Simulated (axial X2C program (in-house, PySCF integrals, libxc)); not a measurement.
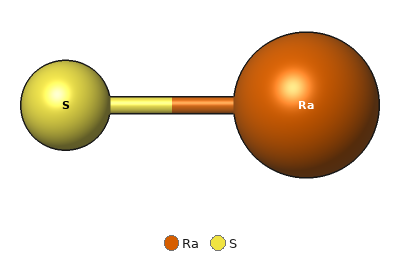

**Figure 1.** The molecule at the reference distance of 2.599 Å.

**Relativistic diatomic calculation, with input and output: RaS**

System: RaS. The reference is closed-shell RaS; the roots are vertical excitation energies. The distance is the PBE0 minimum at charge 0.
Method: EOM-EE-CCSD, two-component X2C with atomic mean-field Coulomb and Gaunt terms, Ra dyall-acv3z, S dyall-av3z (cores contracted) (axial X2C program (in-house, PySCF integrals, libxc)).

Input:
```
{"zs": [88, 16], "q": 0, "bas": ["dyall-acv3z", "dyall-av3z"], "r0": 2.67, "eom": "ee", "thr": -2.0, "nmax": 88}
```

The line is the task of a batch: nuclear charges, charge, bases, a first guess of the distance and further settings. This report covers the levels named above. The log is that of the reference distance 2.599 Å.

Hardware: 1 thread of Arm Neoverse N1, 98 GiB of memory available, shared host.

Launched within a batch (the task file carries these settings):
```bash
python <driver script> task.json out
```

Log:
```
two-component X2C + atomic mean field  HF
basis functions 257  fitting functions 1324  grid points 5086
iter        total energy     max residual
   1     -25385.405621668     9.53e+01
   2     -25386.967556812     8.89e+01
   3     -25388.289107186     7.74e+01
   4     -25389.398886089     6.04e+01
   5     -25390.892112074     9.95e+00
   6     -25391.076536540     4.57e+00
   7     -25391.130139394     1.20e+00
   8     -25391.147427782     1.17e+00
   9     -25391.152562665     2.14e-01
  10     -25391.154065900     3.00e-01
  11     -25391.154671594     1.07e-01
  12     -25391.155005362     1.69e-01
  13     -25391.155166439     4.14e-02
  14     -25391.155212843     3.95e-02
  15     -25391.155225426     1.17e-02
  16     -25391.155228666     1.16e-02
  17     -25391.155229347     2.62e-03
  18     -25391.155229485     2.96e-03
  19     -25391.155229519     1.17e-03
  20     -25391.155229529     4.26e-04
  21     -25391.155229532     4.96e-04
  22     -25391.155229533     2.94e-04
  23     -25391.155229533     1.19e-04
  24     -25391.155229533     4.78e-05
  25     -25391.155229533     4.69e-05
  26     -25391.155229533     2.35e-05
  27     -25391.155229533     9.04e-06
  28     -25391.155229533     5.09e-06
  29     -25391.155229533     1.67e-06
converged
one-electron -35109.82650154  Coulomb 9924.51353724  exact exchange -466.44093221  xc functional 0.00000000  nuclear repulsion 286.68007425  atomic mean-field constant -26.08140727
correlated 16  virtual 332  natural virtual 88  E(MP2) -0.373515914  MP2 remainder -0.070260742
iter   CCSD correlation   residual
   1     -0.310263279   1.64e-01
   2     -0.316400873   1.06e-01
   3     -0.320060701   3.38e-02
   4     -0.320451823   1.81e-02
   5     -0.320439968   1.03e-02
   6     -0.320471439   5.81e-03
   7     -0.320495770   3.18e-03
   8     -0.320485692   1.53e-03
   9     -0.320504766   6.89e-04
  10     -0.320500452   3.46e-04
  11     -0.320503234   1.78e-04
  12     -0.320503433   9.23e-05
  13     -0.320503340   4.15e-05
  14     -0.320503427   2.05e-05
  15     -0.320503439   1.25e-05
(T) -0.013069977654357185  T1 0.0404  D1 0.0994  max T2 0.040
EOM-EE-CCSD roots
2*Omega      energy/Eh   energy/eV  one-particle weight
    0       0.05795053      1.5769      0.931
    0       0.06682371      1.8184      0.919
    0       0.06712994      1.8267      0.920
    0       0.07156077      1.9473      0.908
    0       0.11462437      3.1191      0.918  not converged
    2       0.05806078      1.5799      0.931
    2       0.06475230      1.7620      0.919
    2       0.06872063      1.8700      0.916
    2       0.11589863      3.1538      0.916
    4       0.06397884      1.7410      0.920
    4       0.12188389      3.3166      0.913
    4       0.12204178      3.3209      0.918
    6       0.12882928      3.5056      0.915
```

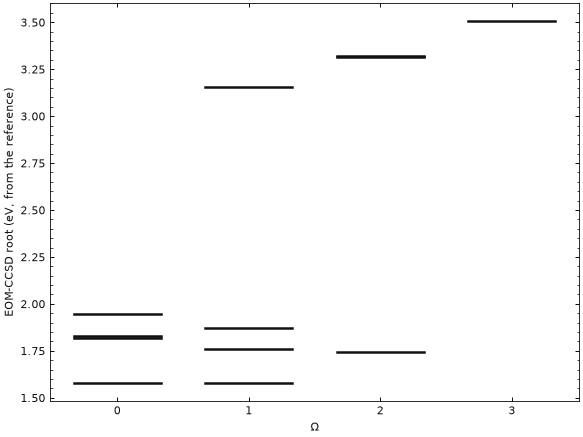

**Figure 2.** EOM-CCSD roots by Ω at 2.60 Å. The lowest has Ω = 0 and lies at 1.577 eV, with one-particle weight 0.93.

Summary:

```tsv
quantity	value
outcome	converged
HF energy of the reference RaS	−25391.15523 hartree
MP2 energy of the reference RaS	−25391.52875 hartree
CCSD energy of the reference RaS (with the MP2 share of the virtual spinors left out of the coupled-cluster step)	−25391.54599 hartree
CCSD(T) energy of the reference RaS	−25391.55906 hartree
T1 diagnostic (spinor form; for a closed shell √2 times the usual value)	0.040
wall time	2.6 min
peak memory	1 GiB
```

Remarks:

To bear in mind: some roots did not converge.
